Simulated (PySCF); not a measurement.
# C₇H₁₁F: runs on many settings, part 2 of 3

PySCF 2.14.0. Atoms count from 0. The steps go on from the part before.

### 4 Nuclear shieldings: wB97X/IGLO-II

What the job is given:

```
{"job": {"kind": "nmr", "xc": "wB97X", "basis": "IGLO-II", "pop": true}, "charge": 0, "multiplicity": 1}
C      2.970891     0.120889    -0.247743
C      1.798728     0.062299     0.355519
F      1.763809     0.004547     1.710562
C      0.444119     0.046007    -0.270817
C     -0.456293     1.201996     0.221381
C     -1.862805     0.605284     0.407973
C     -1.792985    -0.798487    -0.195739
C     -0.353790    -1.221603     0.070390
H      3.038856     0.167473    -1.317334
H      3.888586     0.123097     0.312206
H      0.572796     0.109739    -1.354051
H     -0.081298     1.597285     1.165237
H     -0.455382     2.016218    -0.502469
H     -2.100591     0.535171     1.469790
H     -2.629220     1.216086    -0.067082
H     -2.519341    -1.477981     0.247529
H     -1.970819    -0.757985    -1.271846
H     -0.225129    -1.464487     1.126315
H     -0.039936    -2.076298    -0.527395
```

With the program's defaults for keys left out, this is: GIAO wB97X/IGLO-II NMR shielding, non-relativistic, gas phase.

The program printed:

```text
coarse grid: 15512 points
cycle   1  E = -373.1453338933  dE =  1.479e+00  |g| = 5.457e-01  |ddm| = 3.288e+00
cycle   2  E = -373.1615449364  dE = -1.621e-02  |g| = 5.463e-01  |ddm| = 6.472e-01
cycle   3  E = -373.2047895629  dE = -4.324e-02  |g| = 5.391e-02  |ddm| = 3.164e-01
cycle   4  E = -373.2053619800  dE = -5.724e-04  |g| = 2.290e-02  |ddm| = 5.300e-02
cycle   5  E = -373.2054679393  dE = -1.060e-04  |g| = 7.851e-03  |ddm| = 2.209e-02
cycle   6  E = -373.2054811767  dE = -1.324e-05  |g| = 1.346e-03  |ddm| = 6.924e-03
cycle   7  E = -373.2054818826  dE = -7.059e-07  |g| = 6.907e-04  |ddm| = 2.203e-03
final grid: 149152 points
cycle   8  E = -373.1986158362  dE = -3.215e-04  |g| = 6.830e-03  |ddm| = 3.436e-02
cycle   9  E = -373.1986185383  dE = -2.702e-06  |g| = 5.421e-03  |ddm| = 6.324e-03
cycle  10  E = -373.1986223985  dE = -3.860e-06  |g| = 1.196e-03  |ddm| = 3.666e-03
cycle  11  E = -373.1986226085  dE = -2.100e-07  |g| = 2.598e-04  |ddm| = 8.971e-04
cycle  12  E = -373.1986226233  dE = -1.480e-08  |g| = 5.439e-05  |ddm| = 2.329e-04
cycle  13  E = -373.1986226245  dE = -1.213e-09  |g| = 1.010e-05  |ddm| = 1.318e-04
cycle  14  E = -373.1986226245  dE = -3.490e-11  |g| = 3.826e-06  |ddm| = 2.188e-05
converged SCF energy = -373.1986226245

GIAO shielding tensors (ppm)
atom      isotropic    diamagn.    paramagn.     s11        s22        s33       span
  0 C       96.996     255.752    -158.756     -2.028    131.415    161.602    163.629
  1 C       12.517     248.323    -235.806   -104.538     66.151     75.939    180.477
  2 F      303.158     474.208    -171.050    208.480    315.653    385.340    176.860
  3 C      143.819     244.646    -100.827    123.428    143.314    164.715     41.288
  4 C      162.431     245.597     -83.166    128.799    174.417    184.076     55.277
  5 C      164.280     243.768     -79.488    136.610    176.161    180.068     43.459
  6 C      160.996     245.251     -84.255    135.851    170.727    176.409     40.559
  7 C      156.608     245.431     -88.824    127.885    170.048    171.890     44.005
  8 H       27.830      31.983      -4.153     25.149     26.134     32.207      7.058
  9 H       27.641      29.941      -2.300     24.305     25.911     32.707      8.402
 10 H       29.596      32.987      -3.391     26.308     27.517     34.964      8.655
 11 H       30.297      31.300      -1.003     25.403     29.849     35.638     10.235
 12 H       30.432      31.388      -0.957     25.226     29.035     37.033     11.807
 13 H       30.498      30.516      -0.018     25.454     28.663     37.376     11.923
 14 H       30.460      29.725       0.735     25.530     28.146     37.702     12.171
 15 H       30.401      29.953       0.447     25.722     27.653     37.827     12.105
 16 H       30.735      31.123      -0.388     26.154     28.470     37.581     11.428
 17 H       30.397      31.706      -1.309     25.645     30.040     35.506      9.861
 18 H       30.464      31.156      -0.692     25.724     28.556     37.111     11.387
```

It took 65 s on 1 thread of Intel Xeon Platinum 8375C at 2.90GHz, shared host; peak memory 1.1 GiB.

The references, computed at this level on geometries of the same kind, shield at (ppm): 1H TMS 32.24, 13C TMS 191.9, 19F CFCl3 199.1. Their shielding less the atom's gives the shift. The references are single molecules in the gas phase, so shifts against H2O, NH3, PH3, H3PO4 or CFCl3 are not on the usual liquid scales and can be off by tens of ppm. Atoms listed in one row are averaged.

```csv
atoms,environment,σ (ppm),δ (ppm)
C1,fully substituted alkene carbon bonded to F,12.5,179.4
C0,terminal =CH2 carbon,97.0,94.9
C3,allylic sp3 CH,143.8,48.1
"C4, C7",sp3 CH2 in a ring,159.5,32.4
"C5, C6",sp3 CH2 in a ring,162.6,29.2
H9,hydrogen on a terminal =CH2 carbon,27.64,4.60
H8,hydrogen on a terminal =CH2 carbon,27.83,4.41
H10,hydrogen on an allylic sp3 CH,29.60,2.65
"H11, H17",hydrogen on an sp3 CH2 in a ring,30.35,1.90
"H12, H18",hydrogen on an sp3 CH2 in a ring,30.45,1.80
"H13, H15",hydrogen on an sp3 CH2 in a ring,30.45,1.79
"H14, H16",hydrogen on an sp3 CH2 in a ring,30.60,1.65
F2,vinylic fluorine,303.2,-104.1
```

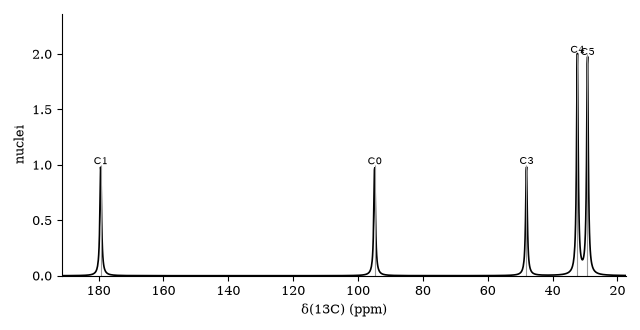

13C lines at the computed shifts, without couplings. Lines are broadened to a width of 0.60 ppm (Lorentzian).

The run also stored atomic charges by several schemes (e):

```csv
atoms,Mulliken,IAO,Hirshfeld,ESP fit
C0,-0.23,-0.40,-0.14,-0.64
C1,0.28,0.31,0.10,0.17
F2,-0.26,-0.29,-0.08,-0.16
C3,-0.19,-0.13,-0.03,0.16
"C4, C7",-0.17,-0.26,-0.07,-0.11
"C5, C6",-0.17,-0.26,-0.07,-0.07
```

Mulliken charges:

C0 -0.23; C1 0.28; F2 -0.26; C3 -0.19; C4 -0.17; C5 -0.16; C6 -0.18; C7 -0.16; H8 0.10; H9 0.10; H10 0.13; H11 0.11; H12 0.09; H13 0.09; H14 0.09; H15 0.10; H16 0.08; H17 0.10; H18 0.10

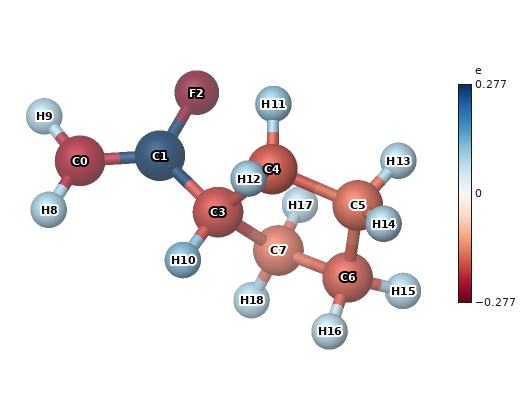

Mulliken charges, as colours on the atoms.

Mayer bond orders: C0–C1 1.87, C1–F2 0.99, C1–C3 0.98, C3–C4 0.95, C4–C5 0.96, C5–C6 0.98, C6–C7 0.96, C7–C3 0.94.

Ring of atoms C3, C4, C5, C6, C7: NICS(0) -5.9, NICS(1) -3.4, NICS(1)zz -3.2 ppm (means of both faces). The ring holds saturated atoms, so no π current runs round it: these values come from its σ bonds, any local π bonds and neighbouring rings, and say nothing of aromaticity.

### 5 Indirect couplings: HF/6-31G*

Same as in step 4 but for these lines:

```diff
@@ -1,2 +1,2 @@
-{"job": {"kind": "nmr", "xc": "wB97X", "basis": "IGLO-II", "pop": true}, "charge": 0, "multiplicity": 1}
+{"job": {"kind": "j", "xc": "HF", "basis": "6-31G*", "scf": {"damp": 0.1}}, "charge": 0, "multiplicity": 1}
 C      2.970891     0.120889    -0.247743
```

Method: HF/6-31G* indirect spin-spin coupling, non-relativistic, gas phase.

The program printed:

```text
damping 0.10 in the first 6 cycles
final grid: 149152 points
cycle   1  E = -370.7830344166  dE =  1.935e+00  |g| = 6.190e-01  |ddm| = 3.714e+00
cycle   2  E = -370.8786430295  dE = -9.561e-02  |g| = 2.604e-01  |ddm| = 6.411e-01
cycle   3  E = -370.8924367974  dE = -1.379e-02  |g| = 1.187e-01  |ddm| = 2.719e-01
cycle   4  E = -370.8949640123  dE = -2.527e-03  |g| = 5.722e-02  |ddm| = 1.243e-01
cycle   5  E = -370.8954861078  dE = -5.221e-04  |g| = 2.709e-02  |ddm| = 5.830e-02
cycle   6  E = -370.8955798468  dE = -9.374e-05  |g| = 1.784e-02  |ddm| = 3.032e-02
cycle   7  E = -370.8956137995  dE = -3.395e-05  |g| = 1.142e-02  |ddm| = 1.946e-02
cycle   8  E = -370.8956375425  dE = -2.374e-05  |g| = 6.929e-04  |ddm| = 7.517e-03
cycle   9  E = -370.8956378871  dE = -3.446e-07  |g| = 1.221e-04  |ddm| = 1.806e-03
cycle  10  E = -370.8956378977  dE = -1.058e-08  |g| = 6.395e-05  |ddm| = 2.881e-04
cycle  11  E = -370.8956378994  dE = -1.706e-09  |g| = 9.483e-06  |ddm| = 1.262e-04
cycle  12  E = -370.8956378995  dE = -7.014e-11  |g| = 4.385e-06  |ddm| = 2.388e-05
converged SCF energy = -370.8956378995

Indirect spin-spin couplings (Hz)
  i      j    bonds     total        FC       PSO       DSO        SD
  0 C    1 C    1    399.567   407.911    -8.577     0.232         -
  0 C    2 F    2    305.668   245.611   -15.000    -0.212    75.269
  0 C    3 C    2    -63.763   -63.503    -0.246    -0.014         -
  0 C    4 C    3     41.725    41.684     0.086    -0.044         -
  0 C    5 C    4     -0.826    -0.834     0.071    -0.064         -
  0 C    6 C    4     -1.214    -1.227     0.073    -0.060         -
  0 C    7 C    3     43.457    43.416     0.082    -0.041         -
  0 C    8 H    1    315.383   314.427     0.198     0.758         -
  0 C    9 H    1    321.629   320.708     0.158     0.764         -
  0 C   10 H    3     10.125    10.334    -0.310     0.101         -
  0 C   11 H    4     -5.464    -5.452     0.161    -0.172         -
  0 C   12 H    4     -6.600    -6.566     0.083    -0.117         -
  0 C   13 H    5      0.268     0.331     0.190    -0.254         -
  0 C   14 H    5      2.489     2.560     0.181    -0.252         -
  0 C   15 H    5      3.049     3.122     0.193    -0.266         -
  0 C   16 H    5     -0.260    -0.213     0.130    -0.176         -
  0 C   17 H    4     -6.778    -6.735     0.186    -0.229         -
  0 C   18 H    4     -7.083    -7.071     0.053    -0.065         -
  1 C    2 F    1   -396.081  -321.704    -3.451     1.089   -72.015
  1 C    3 C    1    154.638   155.657    -1.359     0.340         -
  1 C    4 C    2    -47.459   -47.457    -0.074     0.072         -
  1 C    5 C    3      3.768     3.765     0.034    -0.031         -
  1 C    6 C    3      6.334     6.322     0.051    -0.039         -
  1 C    7 C    2    -49.209   -49.204    -0.079     0.074         -
  1 C    8 H    2   -133.153  -131.423    -1.452    -0.277         -
  1 C    9 H    2   -154.638  -152.816    -1.496    -0.326         -
  1 C   10 H    2    -15.089   -14.932    -0.351     0.194         -
  1 C   11 H    3     11.607    11.477    -0.235     0.364         -
  1 C   12 H    3      8.808     8.810     0.020    -0.022         -
  1 C   13 H    4     -0.664    -0.605     0.064    -0.122         -
  1 C   14 H    4     -3.145    -3.063     0.184    -0.267         -
  1 C   15 H    4     -2.491    -2.410     0.172    -0.253         -
  1 C   16 H    4     -0.336    -0.287     0.138    -0.187         -
  1 C   17 H    3     11.492    11.427    -0.211     0.275         -
  1 C   18 H    3      8.362     8.315    -0.045     0.093         -
  2 F    3 C    2     76.632    78.244    -2.085     0.090     0.382
  2 F    4 C    3    -29.232   -27.841    -0.624     0.105    -0.871
  2 F    5 C    4      0.186     0.214     0.014    -0.059     0.017
  2 F    6 C    4      0.456     0.489     0.101    -0.144     0.009
  2 F    7 C    3    -30.740   -29.226    -0.663     0.101    -0.951
  2 F    8 H    3    -60.542   -50.447    -2.858    -2.195    -5.042
  2 F    9 H    3    -88.237   -86.063    -3.536    -0.076     1.437
  2 F   10 H    3     20.300    22.354    -0.475    -1.838     0.260
  2 F   11 H    4      3.338     3.158    -0.791     1.522    -0.552
  2 F   12 H    4      3.839     4.871     0.755    -0.929    -0.858
  2 F   14 H    5     -2.046    -1.621     0.541    -0.970     0.004
  2 F   15 H    5     -2.308    -1.950     0.325    -0.658    -0.025
  2 F   16 H    5      1.104     1.405     0.576    -1.045     0.168
  2 F   17 H    4      5.396     4.508    -0.959     1.502     0.345
  2 F   18 H    4      3.190     5.025     0.646    -0.628    -1.853
  3 C    4 C    1     78.103    77.907    -0.084     0.280         -
  3 C    5 C    2     -1.160    -1.114    -0.098     0.052         -
  3 C    6 C    2     -1.330    -1.281    -0.117     0.068         -
  3 C    7 C    1     76.943    77.002    -0.340     0.281         -
  3 C    8 H    3     32.341    32.407    -0.172     0.106         -
  3 C    9 H    3     37.511    37.739     0.181    -0.410         -
  3 C   10 H    1    183.375   181.657     0.413     1.305         -
  3 C   11 H    2    -12.126   -12.217     0.004     0.087         -
  3 C   12 H    2    -11.728   -11.755    -0.029     0.057         -
  3 C   13 H    3      1.399     1.488     0.084    -0.173         -
  3 C   14 H    3      5.060     5.171     0.160    -0.270         -
  3 C   15 H    3     10.402    10.540     0.239    -0.376         -
  3 C   16 H    3      1.413     1.372    -0.079     0.120         -
  3 C   17 H    2    -12.404   -12.450    -0.055     0.100         -
  3 C   18 H    2    -10.354   -10.342    -0.035     0.022         -
  4 C    5 C    1     68.642    68.305     0.106     0.231         -
  4 C    6 C    2     -2.620    -2.545    -0.110     0.036         -
  4 C    7 C    2     -7.215    -7.180    -0.083     0.049         -
  4 C    8 H    4    -18.422   -18.382     0.078    -0.118         -
  4 C    9 H    4    -18.977   -18.884     0.167    -0.260         -
  4 C   10 H    2    -12.459   -12.481    -0.003     0.025         -
  4 C   11 H    1    181.887   180.265     0.564     1.058         -
  4 C   12 H    1    179.090   177.435     0.662     0.993         -
  4 C   13 H    2    -11.184   -11.182     0.045    -0.047         -
  4 C   14 H    2    -10.063   -10.068     0.100    -0.095         -
  4 C   15 H    3      7.566     7.703     0.269    -0.406         -
  4 C   16 H    3      0.862     0.876     0.050    -0.065         -
  4 C   17 H    3      2.006     1.987     0.004     0.016         -
  4 C   18 H    3      8.822     8.948     0.283    -0.408         -
  5 C    6 C    1     65.088    64.983    -0.115     0.221         -
  5 C    7 C    2     -3.782    -3.708    -0.119     0.045         -
  5 C    8 H    5      0.476     0.526     0.143    -0.193         -
  5 C    9 H    5      0.678     0.760     0.173    -0.255         -
  5 C   10 H    3      0.747     0.777     0.125    -0.155         -
  5 C   11 H    2    -11.728   -11.751     0.062    -0.039         -
  5 C   12 H    2     -9.851    -9.852     0.095    -0.095         -
  5 C   13 H    1    178.061   176.408     0.696     0.956         -
  5 C   14 H    1    175.920   174.290     0.710     0.920         -
  5 C   15 H    2     -9.601    -9.571     0.107    -0.138         -
  5 C   16 H    2    -10.712   -10.686     0.061    -0.087         -
  5 C   17 H    3      1.605     1.583    -0.037     0.058         -
  5 C   18 H    3      9.442     9.584     0.293    -0.435         -
  6 C    7 C    1     64.639    64.682    -0.275     0.232         -
  6 C    8 H    5      0.587     0.626     0.115    -0.154         -
  6 C    9 H    5      0.764     0.848     0.177    -0.261         -
  6 C   10 H    3      1.184     1.168    -0.015     0.030         -
  6 C   11 H    3      4.045     4.153     0.214    -0.322         -
  6 C   12 H    3      1.816     1.907     0.143    -0.234         -
  6 C   13 H    2    -10.931   -10.911     0.056    -0.076         -
  6 C   14 H    2    -10.502   -10.491     0.115    -0.127         -
  6 C   15 H    1    174.680   173.082     0.670     0.928         -
  6 C   16 H    1    176.074   174.398     0.698     0.978         -
  6 C   17 H    2    -10.966   -10.950     0.020    -0.037         -
  6 C   18 H    2     -9.173    -9.138     0.089    -0.124         -
  7 C    8 H    4    -19.306   -19.264     0.066    -0.108         -
  7 C    9 H    4    -20.003   -19.910     0.163    -0.256         -
  7 C   10 H    2    -12.152   -12.164    -0.021     0.033         -
  7 C   11 H    3      1.784     1.825     0.101    -0.142         -
  7 C   12 H    3      5.541     5.647     0.252    -0.358         -
  7 C   13 H    3      1.024     1.050     0.009    -0.035         -
  7 C   14 H    3      7.445     7.582     0.278    -0.416         -
  7 C   15 H    2     -9.838    -9.807     0.080    -0.111         -
  7 C   16 H    2    -10.662   -10.632     0.021    -0.051         -
  7 C   17 H    1    180.387   178.772     0.513     1.103         -
  7 C   18 H    1    176.088   174.489     0.588     1.011         -
  8 H    9 H    2    -73.064   -71.681     1.958    -3.341         -
  8 H   10 H    4     -3.556    -4.107    -1.245     1.796         -
  8 H   11 H    5      1.951     2.353     0.456    -0.858         -
  8 H   12 H    5      2.806     2.885    -0.020    -0.059         -
  8 H   13 H    6     -0.514    -0.146     0.585    -0.954         -
  8 H   14 H    6     -1.384    -1.113     0.437    -0.709         -
  8 H   15 H    6     -1.670    -1.337     0.541    -0.874         -
  8 H   17 H    5      2.481     2.943     0.566    -1.028         -
  8 H   18 H    5      3.067     3.119    -0.085     0.033         -
  9 H   10 H    4     -4.332    -3.566     0.745    -1.511         -
  9 H   11 H    5      2.171     2.507     0.408    -0.745         -
  9 H   12 H    5      2.577     2.997     0.506    -0.926         -
  9 H   13 H    6     -0.496    -0.153     0.525    -0.868         -
  9 H   14 H    6     -1.532    -1.141     0.605    -0.995         -
  9 H   15 H    6     -1.696    -1.316     0.594    -0.974         -
  9 H   16 H    6     -0.298     0.075     0.560    -0.932         -
  9 H   17 H    5      2.711     3.097     0.489    -0.875         -
  9 H   18 H    5      2.853     3.226     0.417    -0.789         -
 10 H   11 H    3     10.376    11.288     1.173    -2.085         -
 10 H   12 H    3     13.219    13.054    -0.709     0.874         -
 10 H   13 H    4     -1.485    -0.768     1.133    -1.850         -
 10 H   14 H    4     -1.005    -0.639     0.403    -0.769         -
 10 H   15 H    4     -1.709    -1.052     0.967    -1.623         -
 10 H   16 H    4     -0.193    -0.556    -0.847     1.210         -
 10 H   17 H    3     13.968    14.986     1.372    -2.390         -
 10 H   18 H    3      8.138     8.122    -0.427     0.443         -
 11 H   12 H    2    -32.419   -31.594     0.895    -1.720         -
 11 H   13 H    3     15.440    15.295    -0.741     0.886         -
 11 H   14 H    3      4.051     4.840     0.777    -1.566         -
 11 H   15 H    4     -0.498     0.098     0.867    -1.463         -
 11 H   16 H    4     -1.675    -0.945     1.108    -1.837         -
 11 H   17 H    4     -0.567    -0.570    -0.293     0.296         -
 11 H   18 H    4     -1.970    -1.258     1.110    -1.822         -
 12 H   13 H    3      8.843     9.815     1.125    -2.097         -
 12 H   14 H    3     12.404    12.399    -0.482     0.487         -
 12 H   15 H    4     -1.814    -1.087     1.112    -1.839         -
 12 H   16 H    4     -0.704    -0.524     0.010    -0.190         -
 12 H   17 H    4     -1.726    -1.002     1.118    -1.842         -
 12 H   18 H    4     -0.366     0.260     1.004    -1.630         -
 13 H   14 H    2    -30.559   -29.608     1.100    -2.051         -
 13 H   15 H    3      9.231     9.322    -0.319     0.228         -
 13 H   16 H    3     14.159    15.288     1.423    -2.551         -
 13 H   17 H    4     -0.345    -0.604    -0.730     0.989         -
 13 H   18 H    4     -1.736    -1.039     1.011    -1.708         -
 14 H   15 H    3      1.455     2.080     0.517    -1.142         -
 14 H   16 H    3     10.208    10.319    -0.309     0.198         -
 14 H   17 H    4     -1.513    -0.806     1.027    -1.734         -
 14 H   18 H    4      0.581     1.260     1.100    -1.780         -
 15 H   16 H    2    -28.654   -27.685     1.108    -2.077         -
 15 H   17 H    3      7.563     7.709    -0.251     0.105         -
 15 H   18 H    3      1.695     2.209     0.330    -0.844         -
 16 H   17 H    3     15.401    16.524     1.427    -2.550         -
 16 H   18 H    3      7.166     7.334    -0.208     0.040         -
 17 H   18 H    2    -28.709   -27.854     0.899    -1.754         -
```

Run time: 17 s. Hardware: 1 thread of Intel Xeon Platinum 8375C at 2.90GHz, shared host; peak memory 0.69 GiB.

A normal end doesn't make this result sound: the reference is near a triplet instability, so Fermi-contact and spin-dipole terms are unreliable. Its HOMO lies at -9.66 eV, against -7.05 eV in step 2 (PBE0/cc-pVDZ), a different level, so the two don't compare directly.

(Part 2 of 3 ends here.)
